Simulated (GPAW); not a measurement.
# Polarising 1T-SbTeI monolayer with a field along the normal

The dipole of the cell at several fields, atoms fixed. What does the strongest field give, and what length does the slope stand for?

**Method.** GPAW 26.7.0, plane waves (400 eV), PAW setups, PBE, 9×9 mesh, a dipole layer in the vacuum; geometry relaxed without an applied field with GPAW. The cell's area is 16.13 Å², and e/ε0 = 180.95 V Å.

What came out, but for one run:

| field (V/Å) | dipole (e Å) |
| --- | --- |
| −0.2 | −0.0674 |
| −0.1 | −0.0135 |
| −0.05 | 0.0134 |
| 0.05 | 0.0673 |
| 0.1 | 0.0942 |
| 0.2 | 0.1480 |
| 0.3 | ? |

Q: What is the dipole at 0.3 V/Å?

**Working.** A line through the 6 points has the slope α = 0.539 e Å per V/Å and the intercept p₀ = 0.0403 e Å (r.m.s. residual 2.7e−05). At 0.3 V/Å it gives p = 0.0403 + 0.539 × 0.3 = 0.2019 e Å; the run gives 0.2018 e Å, so the response stays linear to 0.1 % of the induced part. Dividing by ε0 and the area: α/(ε0 A) = 0.539 × 180.95 / 16.13 = 6.04 Å, against 3.71 Å between the outer nuclei. For a gapped layer this length is t(1 − 1/ε), so it fixes ε only once a thickness t is chosen.

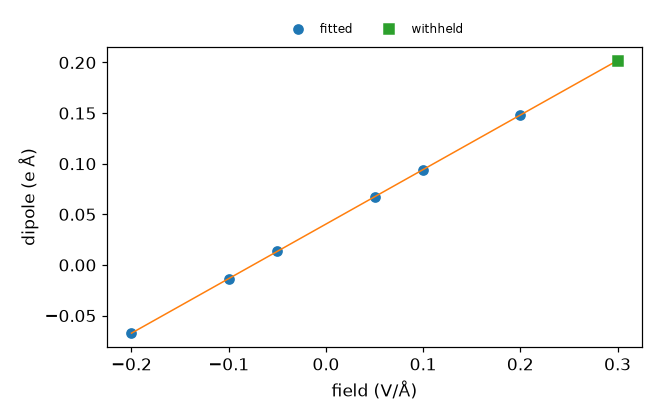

The line and the withheld run.

**Limits.** This is the electronic response alone; ions that move would add to it in polar layers. No run was spin-polarised, so magnetic states weren't tested. Spin-orbit coupling is left out, which matters for the heavier atoms here. Layers with unlike faces were relaxed with their cell in a fully periodic cell without the dipole layer, so their atoms felt a small spurious field.

Wall times in the study that this comes from, which may hold more runs than are used here (GPAW, PBE, SbTeI, 3 atoms, k-mesh 9×9), all on 1 thread of Arm Neoverse V1, shared host:

| run | cutoff | runs | wall time |
| --- | --- | --- | --- |
| relaxation | 600 eV | 1 | 11 min |
| whole script | 400 eV | 8 | 24 to 73 s each |
